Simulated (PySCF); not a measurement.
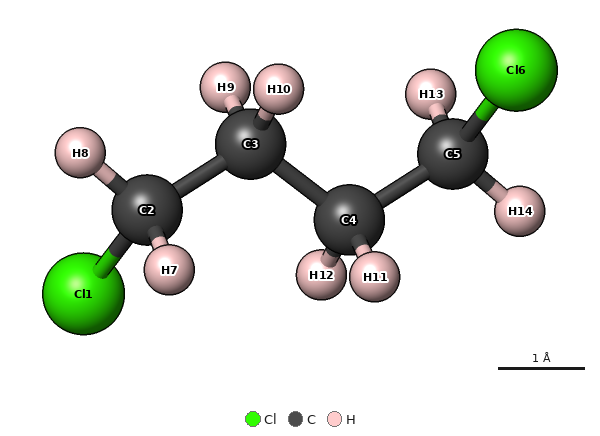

Figure 1. The structure as given in the input (ball-and-stick view, seen at a tilt; atoms are numbered from 1 in the order of the input). Bond lengths as drawn: C–C 1.51 to 1.52 Å, C–Cl 1.79 Å and C–H 1.09 to 1.10 Å.

**Energy and gradient calculation, with input and output: C₄H₈Cl₂**

- system: C₄H₈Cl₂ (1,4-dichlorobutane), SMILES ClCCCCCl
- method: B3LYP/6-31G*, RKS (PySCF 2.14.0)

The geometry comes from this level: PBE0-D4/def2-TZVP. Figures and captions count atoms from 1; the log counts them from 0 in places.

The input (input.py)
```python
import pyscf.grad
from pyscf import gto, dft

molecule = gto.M(
    atom='mol.xyz',
    max_memory=1860,
    cart=True,
    spin=0,
    basis='6-31g*',
    verbose=3,
)

mf = dft.RKS(molecule, xc='b3lyp')
mf.grids.level = 5
mf.conv_tol = 1e-10
mf.kernel()
if not mf.converged:
    mf = mf.newton().run(mf.mo_coeff, mf.mo_occ)

e_tot = mf.e_tot
print('E = %.10f Eh' % e_tot)
grad = mf.Gradients().kernel()
mf.analyze()
```

File mol.xyz
```
14
C4H8Cl2
Cl    -0.417580    -2.555730    -1.320130
C      0.856070    -1.697590    -0.399890
C      0.300970    -0.557050     0.418100
C     -0.301180     0.556950    -0.418080
C     -0.855960     1.697650     0.399920
Cl     0.418060     2.555830     1.319610
H      1.581810    -1.348790    -1.135300
H      1.328520    -2.447290     0.232810
H     -0.444900    -0.944510     1.119910
H      1.123970    -0.156690     1.020250
H      0.444610     0.944260    -1.120050
H     -1.124350     0.156670    -1.020060
H     -1.581470     1.349010     1.135630
H     -1.328570     2.447290    -0.232720
```

Run as:
```bash
OMP_NUM_THREADS=1 python input.py
```

Log
```
converged SCF energy = -1077.64769810787
E = -1077.6476981079 Eh
--------------- RKS gradients ---------------
         x                y                z
0 Cl     0.0090383012     0.0075244262     0.0072266647
1 C    -0.0080647815     0.0003313489    -0.0017764513
2 C    -0.0009673473    -0.0001470164    -0.0053128769
3 C     0.0009777253     0.0001439100     0.0053129331
4 C     0.0080607908    -0.0003258203     0.0017707085
5 Cl    -0.0090414389    -0.0075264116    -0.0072238838
6 H    -0.0019482461    -0.0006006272     0.0006157258
7 H    -0.0016401393     0.0009322798    -0.0012590495
8 H     0.0011437350     0.0006645819    -0.0015062019
9 H    -0.0012972654    -0.0001694124    -0.0010266630
10 H    -0.0011458779    -0.0006648922     0.0015085371
11 H     0.0012930095     0.0001706360     0.0010245345
12 H     0.0019500851     0.0006013038    -0.0006162883
13 H     0.0016414464    -0.0009343130     0.0012623256
----------------------------------------------
**** MO energy ****
MO #1   energy= -101.53426958854   occ= 2
MO #2   energy= -101.534268425681  occ= 2
MO #3   energy= -10.2486860107704  occ= 2
MO #4   energy= -10.2486830265677  occ= 2
MO #5   energy= -10.202110400597   occ= 2
MO #6   energy= -10.2018758140262  occ= 2
MO #7   energy= -9.45132663630786  occ= 2
MO #8   energy= -9.45132273847154  occ= 2
MO #9   energy= -7.21507136709797  occ= 2
MO #10  energy= -7.21506696097129  occ= 2
MO #11  energy= -7.20552377851503  occ= 2
MO #12  energy= -7.20552246244434  occ= 2
MO #13  energy= -7.20537369217241  occ= 2
MO #14  energy= -7.20537111478164  occ= 2
MO #15  energy= -0.874046754638821 occ= 2
MO #16  energy= -0.859051195348644 occ= 2
MO #17  energy= -0.785481874418903 occ= 2
MO #18  energy= -0.718208490676219 occ= 2
MO #19  energy= -0.638190672067332 occ= 2
MO #20  energy= -0.593306366724294 occ= 2
MO #21  energy= -0.492952477589243 occ= 2
MO #22  energy= -0.478561672830399 occ= 2
MO #23  energy= -0.477064507545487 occ= 2
MO #24  energy= -0.43792730086353  occ= 2
MO #25  energy= -0.419346117252545 occ= 2
MO #26  energy= -0.39036769332709  occ= 2
MO #27  energy= -0.387535905577304 occ= 2
MO #28  energy= -0.36363020649775  occ= 2
MO #29  energy= -0.351290146555955 occ= 2
MO #30  energy= -0.299615102154075 occ= 2
MO #31  energy= -0.2981383270788   occ= 2
MO #32  energy= -0.296596622415757 occ= 2
MO #33  energy= -0.294612034519095 occ= 2
MO #34  energy= 0.0322930028536541 occ= 0
MO #35  energy= 0.0347504563787912 occ= 0
MO #36  energy= 0.0934313273444314 occ= 0
MO #37  energy= 0.0978464669525758 occ= 0
MO #38  energy= 0.110512093279627  occ= 0
MO #39  energy= 0.141229347417164  occ= 0
MO #40  energy= 0.149346663806354  occ= 0
MO #41  energy= 0.159769693117966  occ= 0
MO #42  energy= 0.164872978279236  occ= 0
MO #43  energy= 0.181768631998867  occ= 0
MO #44  energy= 0.214909214858548  occ= 0
MO #45  energy= 0.229741753397779  occ= 0
MO #46  energy= 0.24069015093384   occ= 0
MO #47  energy= 0.396664630874036  occ= 0
MO #48  energy= 0.4051798810771    occ= 0
MO #49  energy= 0.426063577272176  occ= 0
MO #50  energy= 0.447903959777525  occ= 0
MO #51  energy= 0.454088570157905  occ= 0
MO #52  energy= 0.45500789180852   occ= 0
MO #53  energy= 0.464952485513646  occ= 0
MO #54  energy= 0.487122313494788  occ= 0
MO #55  energy= 0.496739166066987  occ= 0
MO #56  energy= 0.518686058703502  occ= 0
MO #57  energy= 0.543648085413446  occ= 0
MO #58  energy= 0.577428729702925  occ= 0
MO #59  energy= 0.602751896785564  occ= 0
MO #60  energy= 0.605694101282944  occ= 0
MO #61  energy= 0.64024656363402   occ= 0
MO #62  energy= 0.645415763608861  occ= 0
MO #63  energy= 0.678048600442315  occ= 0
MO #64  energy= 0.725608451066746  occ= 0
MO #65  energy= 0.778307856943334  occ= 0
MO #66  energy= 0.782950673967625  occ= 0
MO #67  energy= 0.826331197479041  occ= 0
MO #68  energy= 0.83729284844796   occ= 0
MO #69  energy= 0.870092932738214  occ= 0
MO #70  energy= 0.872796510365138  occ= 0
MO #71  energy= 0.879105098645777  occ= 0
MO #72  energy= 0.893709357211331  occ= 0
MO #73  energy= 0.895677437041871  occ= 0
MO #74  energy= 0.896204833658913  occ= 0
MO #75  energy= 0.916879807801881  occ= 0
MO #76  energy= 0.950285644537615  occ= 0
MO #77  energy= 0.950424318493663  occ= 0
MO #78  energy= 0.973401771699755  occ= 0
MO #79  energy= 0.97547452131193   occ= 0
MO #80  energy= 1.00133322437956   occ= 0
MO #81  energy= 1.03614668167039   occ= 0
MO #82  energy= 1.05608812080171   occ= 0
MO #83  energy= 1.10285076762049   occ= 0
MO #84  energy= 1.14229252123754   occ= 0
MO #85  energy= 1.20777800554546   occ= 0
MO #86  energy= 1.41033699708328   occ= 0
MO #87  energy= 1.44898807204282   occ= 0
MO #88  energy= 1.48710334977827   occ= 0
MO #89  energy= 1.50877287677065   occ= 0
MO #90  energy= 1.61122267446037   occ= 0
MO #91  energy= 1.67203765266446   occ= 0
MO #92  energy= 1.81652759867394   occ= 0
MO #93  energy= 1.85944770245994   occ= 0
MO #94  energy= 1.89256909679014   occ= 0
MO #95  energy= 1.93761151957942   occ= 0
MO #96  energy= 1.942923881304     occ= 0
MO #97  energy= 1.97954454102191   occ= 0
MO #98  energy= 2.05082220989676   occ= 0
MO #99  energy= 2.13018087207698   occ= 0
MO #100 energy= 2.19534728026563   occ= 0
MO #101 energy= 2.21977842707277   occ= 0
MO #102 energy= 2.2647098880204    occ= 0
MO #103 energy= 2.35127188381359   occ= 0
MO #104 energy= 2.38322765999697   occ= 0
MO #105 energy= 2.38788634397071   occ= 0
MO #106 energy= 2.53274970276046   occ= 0
MO #107 energy= 2.67291395168724   occ= 0
MO #108 energy= 2.74083353770492   occ= 0
MO #109 energy= 4.07556868656249   occ= 0
MO #110 energy= 4.1560660562644    occ= 0
MO #111 energy= 4.26619755128639   occ= 0
MO #112 energy= 4.32962050229916   occ= 0
MO #113 energy= 4.36062991958572   occ= 0
MO #114 energy= 4.4928676476602    occ= 0
 ** Mulliken atomic charges  **
charge of    0Cl =     -0.14515
charge of    1C =     -0.13584
charge of    2C =     -0.17350
charge of    3C =     -0.17350
charge of    4C =     -0.13585
charge of    5Cl =     -0.14515
charge of    6H =      0.11844
charge of    7H =      0.12330
charge of    8H =      0.10001
charge of    9H =      0.11275
charge of   10H =      0.10001
charge of   11H =      0.11274
charge of   12H =      0.11844
charge of   13H =      0.12330
Dipole moment(X, Y, Z, Debye): -0.00047, -0.00002,  0.00062
```

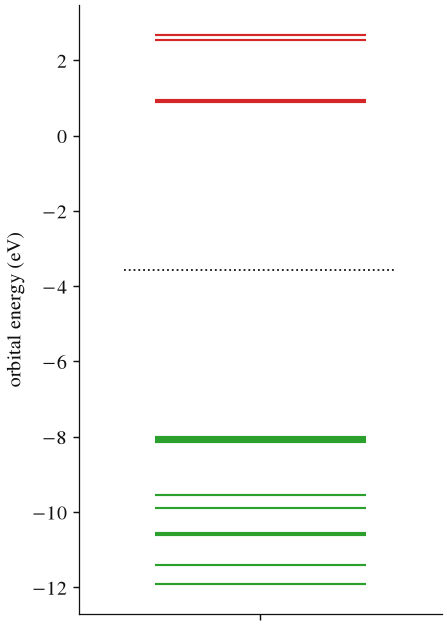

Figure 2. Orbital energies near the frontier; the dotted line parts filled from empty levels, and levels within 0.02 eV of each other stand side by side. Highest filled −8.02 eV, lowest empty 0.88 eV, 8.90 eV apart.

Key numbers

| quantity | value |
| --- | --- |
| outcome | converged |
| total energy | −1077.647698 hartree |
| basis functions | 114 |
| largest force | 0.710 eV/Å |
| HOMO | −8.02 eV |
| LUMO | 0.88 eV |
| dipole moment | 0.00 D |
| hardware | 1 thread of Intel Xeon @ 2.50GHz (Skylake/Cascade Lake), 189 GiB of memory available, shared host |
| wall time | 2.3 min |
| peak memory | 1.2 GiB |
